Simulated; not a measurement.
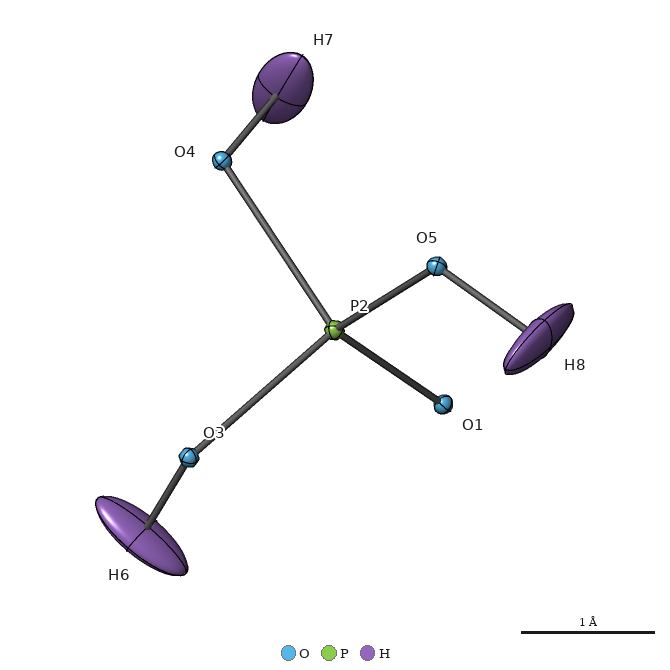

Displacement ellipsoids at the 50 % level, from the internal vibrations of the free molecule (harmonic, no overall translation or rotation; no half-axis is drawn under 0.075 Å). Vibrations computed with RKS PBE0-D4/def2-TZVP. Temperature: 100 K.

Which atom moves most?

Answer. H6, H7, H8, with U_eq = 0.0347 Å².

Does H6 move more along its bond or across it?

Answer. Across it: the root-mean-square amplitude is 0.073 Å along the bond and up to 0.284 Å across, since bending and torsion are softer than stretching.

Give the displacement parameters, one line for each set of equivalent atoms.

```json
{"atom": "O1", "U_eq (Å²)": "0.0014", "rms amplitudes (Å)": "0.031, 0.040, 0.040"}
{"atom": "P2", "U_eq (Å²)": "0.00050", "rms amplitudes (Å)": "0.022, 0.023, 0.023"}
{"atom": "O3, O4, O5", "U_eq (Å²)": "0.0014", "rms amplitudes (Å)": "0.033, 0.036, 0.041"}
{"atom": "H6, H7, H8", "U_eq (Å²)": "0.0347", "rms amplitudes (Å)": "0.072, 0.136, 0.284"}
```

A run of the PBE0-D4/def2-TZVP vibrational analysis behind this (8 atoms in its input) took 3.8 min of wall time on 2 threads (processor not recorded). The program was a development build.
